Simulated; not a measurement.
# H4O4Zr: molecular dynamics

The plan is to follow the molecule's vibrations and see whether its bonds hold. The start is relaxed first. Runs: 40 steps of 2.5 fs at constant energy, with velocities drawn for 400 K; 250 steps of 0.5 fs under a Langevin thermostat, set from 200 K to 10 K by a schedule.

Method: RKS PBE0/def2-SVP.

**1. The system as given**

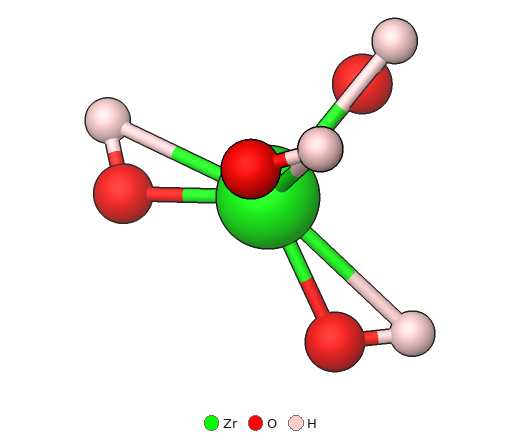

Start, viewed from a chosen angle; zirconium green, oxygen red, hydrogen pink.

Structure file:

```xyz
9

Zr    0.0000    0.0000    0.0000
O     0.0000    0.0000    2.0700
H    -0.9095   -0.2814    2.4071
O     1.9520    0.0000   -0.6893
H     2.2684   -0.9521   -0.8060
O    -0.9750    1.6891   -0.6893
H    -1.9328    1.4584   -0.9117
O    -0.9750   -1.6891   -0.6893
H    -1.4296   -2.1548    0.0831
```

**2. Preparing the start**

Input file input.yaml:

```yaml
crystal:
  periodic: [false, false, false]
  atoms:
    - { symbol: Zr, position_ang: [0.0, 0.0, 0.0] }
    - { symbol: O, position_ang: [0.0, 0.0, 2.07] }
    - { symbol: H, position_ang: [-0.9095, -0.2814, 2.4071] }
    - { symbol: O, position_ang: [1.952, 0.0, -0.6893] }
    - { symbol: H, position_ang: [2.2684, -0.9521, -0.806] }
    - { symbol: O, position_ang: [-0.975, 1.6891, -0.6893] }
    - { symbol: H, position_ang: [-1.9328, 1.4584, -0.9117] }
    - { symbol: O, position_ang: [-0.975, -1.6891, -0.6893] }
    - { symbol: H, position_ang: [-1.4296, -2.1548, 0.0831] }
basis:
  gaussian: { orbitals: def2-SVP }
hamiltonian:
  xc: pbe0
relax:
  f_tol: 0.02
  max_steps: 40
```

Started as:

```sh
$ dft run input.yaml --threads 4 --pin off --max-ram 5120MiB --backend cpu --events-out ev --progress --plain --runs-dir out
```

The log of the run, cut to the lines that bear on the results:

```text
Warning: RAYON_NUM_THREADS=4 ignored (pool sized by the plan → 4); use --threads N
[...]
Functional definition: PBE0
[...]
1127 factors; integrals over basis functions are off by at most 2.5e-4 eV
[...]
mean field -9523.88652205 eV, -349.9963741634 hartree, gradient 1.4e-5 eV, S^2 0.000000; 0 other end points of the search recorded, 0 dependent functions left out
[...]
reference -9523.88658930 eV, -349.9963766346 hartree; 24, 24 occupied and 83, 83 virtual orbitals, 1127 factors
relax step   1: F+E_penalty+E_count = -9523.88652205 eV  Δ(F+E_penalty+E_count) = +0.000e0 eV  max|allowed force component| = 2.664e0 eV/Å  Δτ_max = 0.0000 Å  (27 SCF iters, accepted)
[...]
relax step   3: F+E_penalty+E_count = -9524.79298253 eV  Δ(F+E_penalty+E_count) = -1.676e-1 eV  max|allowed force component| = 2.440e0 eV/Å  Δτ_max = 0.1939 Å  (27 SCF iters, accepted)
[...]
relax step   5: F+E_penalty+E_count = -9525.10006478 eV  Δ(F+E_penalty+E_count) = -5.003e-2 eV  max|allowed force component| = 9.455e-1 eV/Å  Δτ_max = 0.2000 Å  (35 SCF iters, accepted)
[...]
relax step   7: F+E_penalty+E_count = -9525.25837714 eV  Δ(F+E_penalty+E_count) = -3.906e-2 eV  max|allowed force component| = 9.287e-2 eV/Å  Δτ_max = 0.1808 Å  (34 SCF iters, accepted)
[...]
relax step   9: F+E_penalty+E_count = -9525.26499011 eV  Δ(F+E_penalty+E_count) = -8.742e-5 eV  max|allowed force component| = 8.649e-2 eV/Å  Δτ_max = 0.0333 Å  (30 SCF iters, accepted)
[...]
relax step  10: F+E_penalty+E_count = -9525.26531346 eV  Δ(F+E_penalty+E_count) = -3.234e-4 eV  max|allowed force component| = 4.497e-3 eV/Å  Δτ_max = 0.0045 Å  (23 SCF iters, accepted)
1127 factors; integrals over basis functions are off by at most 6.1e-4 eV
mean field -9525.26531346 eV, -350.0470438130 hartree, gradient 1.5e-5 eV, S^2 0.000000; 1 other end points of the search recorded, 0 dependent functions left out
[...]
reference -9525.26538029 eV, -350.0470462689 hartree; 24, 24 occupied and 83, 83 virtual orbitals, 1127 factors
Total energy: -9525.26538029 eV, -350.0470462689 hartree
Atom 0 at    -0.222970    -0.214570     0.086262 Å, force     0.001189     0.001154    -0.001632 eV/Å
Atom 1 at    -0.251612     0.025730     1.998305 Å, force     0.000006    -0.000672    -0.003336 eV/Å
Atom 2 at    -0.265343     0.142948     2.945218 Å, force    -0.000101     0.000471     0.001495 eV/Å
Atom 3 at     1.603619    -0.288538    -0.524348 Å, force    -0.004187     0.000152     0.000958 eV/Å
Atom 4 at     2.507615    -0.325766    -0.827712 Å, force     0.000124    -0.000154     0.000267 eV/Å
Atom 5 at    -1.124051     1.263815    -0.760675 Å, force     0.003730    -0.004497     0.002431 eV/Å
Atom 6 at    -1.565115     1.998311    -1.180842 Å, force    -0.001749     0.001084    -0.000560 eV/Å
Atom 7 at    -1.119270    -1.859178    -0.368198 Å, force     0.001631     0.003704     0.000784 eV/Å
Atom 8 at    -1.564373    -2.672652    -0.593410 Å, force    -0.000642    -0.001242    -0.000409 eV/Å
Dipole moment:     0.001381     0.000306    -0.000643 e Å
```

It took 14 s on 4 threads of Arm Neoverse V2, shared host; peak memory 0.24 GiB.

Step by step:

| step | energy from step 1 (eV) | largest force component (eV/Å) |
| --- | --- | --- |
| 1 | 0.0000 | 2.6637 |
| 2 | -0.7388 | 2.6778 |
| 3 | -0.9065 | 2.4405 |
| 4 | -1.1635 | 0.6086 |
| 5 | -1.2135 | 0.9455 |
| 6 | -1.3328 | 0.2222 |
| 7 | -1.3719 | 0.0929 |
| 8 | -1.3784 | 0.0129 |
| 9 | -1.3785 | 0.0865 |
| 10 | -1.3788 | 0.0045 |

Step 1 is the start.

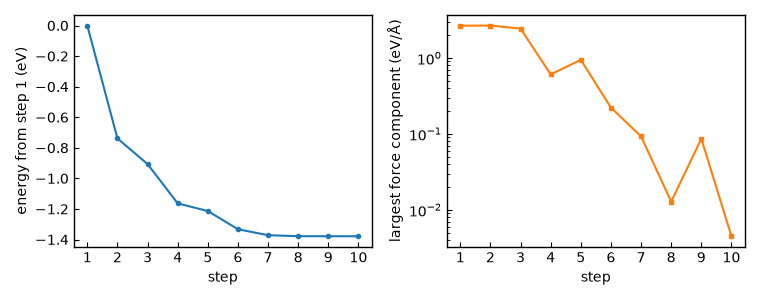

Energy and largest force along the relaxation.

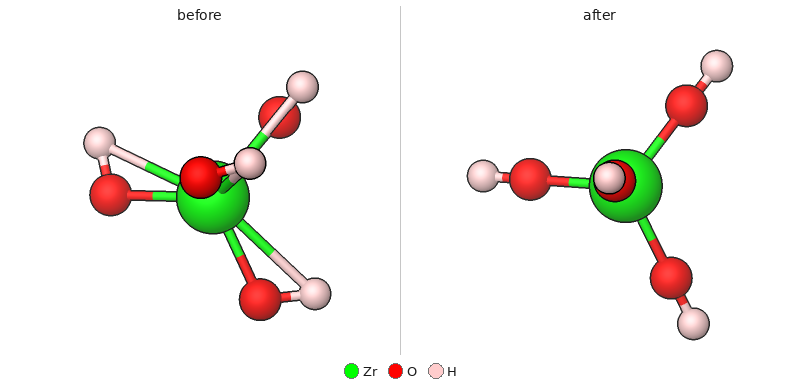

The structure before (left) and after (right), drawn at the same scale.

After: Bond lengths: Zr1–O2 1.927 Å, O2–H3 0.954 Å, Zr1–O4 1.927 Å, O4–H5 0.954 Å, Zr1–O6 1.927 Å, O6–H7 0.954 Å, Zr1–O8 1.927 Å, O8–H9 0.954 Å. Angles: Zr1–O2–H3 179.9°, O2–Zr1–O4 109.5°, O2–Zr1–O6 109.5°, O2–Zr1–O8 109.5°, O4–Zr1–O6 109.5°, O4–Zr1–O8 109.5°, O6–Zr1–O8 109.5°, Zr1–O4–H5 179.9°, Zr1–O6–H7 179.7°, Zr1–O8–H9 179.9°.

**3. Run 1**

40 steps of 2.5 fs at constant energy, with velocities drawn for 400 K, from the relaxed start.

Input file input.yaml:

```yaml
crystal:
  periodic: [false, false, false]
  atoms:
    - { symbol: Zr, position_ang: [-0.22297, -0.21457, 0.086262] }
    - { symbol: O, position_ang: [-0.251612, 0.02573, 1.998305] }
    - { symbol: H, position_ang: [-0.265343, 0.142948, 2.945218] }
    - { symbol: O, position_ang: [1.603619, -0.288538, -0.524348] }
    - { symbol: H, position_ang: [2.507615, -0.325766, -0.827712] }
    - { symbol: O, position_ang: [-1.124051, 1.263815, -0.760675] }
    - { symbol: H, position_ang: [-1.565115, 1.998311, -1.180842] }
    - { symbol: O, position_ang: [-1.11927, -1.859178, -0.368198] }
    - { symbol: H, position_ang: [-1.564373, -2.672652, -0.59341] }
basis:
  gaussian: { orbitals: def2-SVP }
hamiltonian:
  xc: pbe0
md:
  timestep: 2.5
  n_steps: 40
  ensemble: nve
  temperature: 400.0
  initial_velocities: maxwell_boltzmann
  seed: 54641
```

Started as:

```sh
$ dft run input.yaml --threads 4 --pin off --max-ram 5120MiB --backend cpu --events-out ev --progress --plain --runs-dir out
```

The log of the run, cut to the lines that bear on the results:

```text
Warning: RAYON_NUM_THREADS=4 ignored (pool sized by the plan → 4); use --threads N
[...]
[... 1 set-up line as earlier in the session ...]
[...]
1131 factors; integrals over basis functions are off by at most 2.2e-4 eV
[...]
mean field -9525.26536803 eV, -350.0470458184 hartree, gradient 4.6e-5 eV, S^2 0.000000; 0 other end points of the search recorded, 0 dependent functions left out
[...]
reference -9525.26543333 eV, -350.0470482181 hartree; 24, 24 occupied and 83, 83 virtual orbitals, 1131 factors
md step     0: t =     0.00 fs  T =   400.0 K  F+E_penalty+E_count = -9525.26536803 eV  E_kin = 0.361928 eV  conserved = -9524.90344004 eV  (24 SCF iters)
[...]
md step    10: t =    25.00 fs  T = 36813.0 K  F+E_penalty+E_count = -9508.84807452 eV  E_kin = 33.309176 eV  conserved = -9475.53889834 eV  (100 SCF iters)
[...]
Total energy: -9501.14623432 eV, -349.1606840029 hartree
Atom 0 at    -0.064144    -0.518982     0.327657 Å, force     2.591854    -2.964951     1.899067 eV/Å
Atom 1 at    -0.488350    -0.379871     2.275318 Å, force     0.547171    -0.188289    -2.320386 eV/Å
Atom 2 at    -0.891500    -0.329235     3.112362 Å, force    -0.642523     0.107533     1.474273 eV/Å
Atom 3 at     1.764560    -1.187609     0.015096 Å, force    -1.066713     0.662287     0.289760 eV/Å
Atom 4 at    17.475502    13.477498   -16.167692 Å, force    -0.001455    -0.001270     0.001391 eV/Å
Atom 5 at    -0.765202     0.749079    -0.811202 Å, force    -0.311109    -0.150320    -3.089987 eV/Å
Atom 6 at   -29.659529    42.830367   -27.069457 Å, force     0.000069    -0.000225     0.000201 eV/Å
Atom 7 at    -0.225906    -1.075609    -1.654766 Å, force    -1.117327     2.535013     1.745941 eV/Å
Atom 8 at   -20.857263   -12.846262    26.885846 Å, force     0.000032     0.000224    -0.000261 eV/Å
Dipole moment:    -1.667930     1.519848     0.171990 e Å
```

Run time: 1.7 min. Hardware: 4 threads of Arm Neoverse V2, shared host; peak memory 0.28 GiB.

**4. The trajectory**

The trajectory, every 3 steps (energies from step 0):

| time (fs) | T (K) | potential energy change (meV/atom) | total energy change (meV/atom) |
| --- | --- | --- | --- |
| 0.0 | 400 | 0.0 | 0.00 |
| 7.5 | 264 | 45.4 | 31.72 |
| 15.0 | 247 | 159.5 | 144.06 |
| 22.5 | 41631 | 1449.2 | 5594.36 |
| 30.0 | 35670 | 2243.5 | 5789.36 |
| 37.5 | 38235 | 2256.9 | 6060.67 |
| 45.0 | 54499 | 2756.7 | 8195.65 |
| 52.5 | 53527 | 2854.3 | 8195.45 |
| 60.0 | 53143 | 2894.4 | 8196.92 |
| 67.5 | 52944 | 2914.4 | 8196.97 |
| 75.0 | 52764 | 2931.8 | 8196.26 |
| 82.5 | 53178 | 2888.1 | 8194.20 |
| 90.0 | 53801 | 2830.8 | 8199.56 |
| 97.5 | 55036 | 2705.6 | 8198.51 |
| 100.0 | 55229 | 2679.9 | 8192.24 |

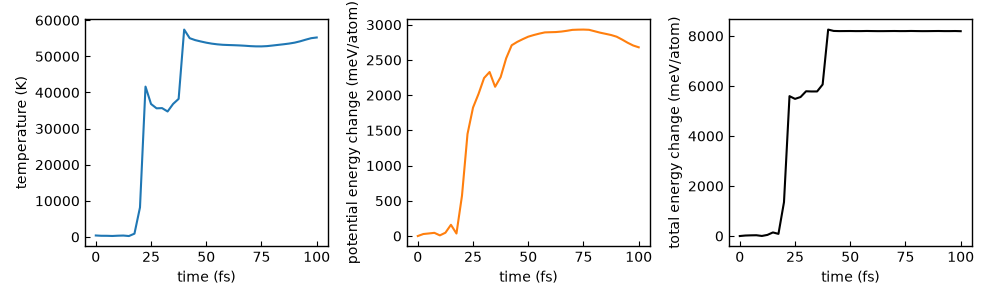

Traces against time; each panel has its own scale.

Bonds that form or break, judged by distance (formed within 1.15 times the sum of covalent radii and held on average over 10 fs, broken when stretched by half; pairs already stretched at the start don't count as bonds):

| time (fs) | bond | event |
| --- | --- | --- |
| 22.5 | O4–H5 | breaks |
| 22.5 | O6–H7 | breaks |
| 40.0 | O8–H9 | breaks |

Reading of run 1. The run blows up, reaching 57420 K, so it describes no real motion.

**5. Run 2**

250 steps of 0.5 fs under a Langevin thermostat, set from 200 K to 10 K by a schedule, from the relaxed start.

Edit input.yaml of step 3 so:

```diff
@@ -17,7 +17,11 @@
 md:
-  timestep: 2.5
-  n_steps: 40
-  ensemble: nve
-  temperature: 400.0
+  timestep: 0.5
+  n_steps: 250
+  ensemble: nvt_langevin
+  temperature: 200.0
   initial_velocities: maxwell_boltzmann
-  seed: 54641
+  seed: 962394
+  friction: 0.05
+  temperature_schedule:
+    - { n_steps: 62, end_temperature: 200.0 }
+    - { n_steps: 188, end_temperature: 10.0 }
```

Started as:

```sh
$ dft run input.yaml --threads 4 --pin off --max-ram 5120MiB --backend cpu --events-out ev --progress --plain --runs-dir out
```

The log of the run, cut to the lines that bear on the results:

```text
Warning: RAYON_NUM_THREADS=4 ignored (pool sized by the plan → 4); use --threads N
[...]
[... 1 set-up line as earlier in the session ...]
[...]
1131 factors; integrals over basis functions are off by at most 2.2e-4 eV
[...]
mean field -9525.26536803 eV, -350.0470458184 hartree, gradient 4.6e-5 eV, S^2 0.000000; 0 other end points of the search recorded, 0 dependent functions left out
[...]
reference -9525.26543333 eV, -350.0470482181 hartree; 24, 24 occupied and 83, 83 virtual orbitals, 1131 factors
md step     0: t =     0.00 fs  T =   177.8 K (target 200.0 K)  F+E_penalty+E_count = -9525.26536803 eV  E_kin = 0.206816 eV  (24 SCF iters)
[...]
md step    18: t =     9.00 fs  T =   247.8 K (target 200.0 K)  F+E_penalty+E_count = -9525.22008593 eV  E_kin = 0.288298 eV  (31 SCF iters)
[...]
md step    36: t =    18.00 fs  T =   126.9 K (target 200.0 K)  F+E_penalty+E_count = -9525.14798125 eV  E_kin = 0.147635 eV  (31 SCF iters)
[...]
md step    54: t =    27.00 fs  T =   201.7 K (target 200.0 K)  F+E_penalty+E_count = -9525.08846894 eV  E_kin = 0.234605 eV  (32 SCF iters)
[...]
md step    71: t =    35.50 fs  T =   155.5 K (target 191.4 K)  F+E_penalty+E_count = -9525.04010260 eV  E_kin = 0.180931 eV  (31 SCF iters)
md step    72: t =    36.00 fs  T =   143.9 K (target 190.4 K)  F+E_penalty+E_count = -9525.04652029 eV  E_kin = 0.167408 eV  (32 SCF iters)
```

(Part 1 of 2 ends here.)
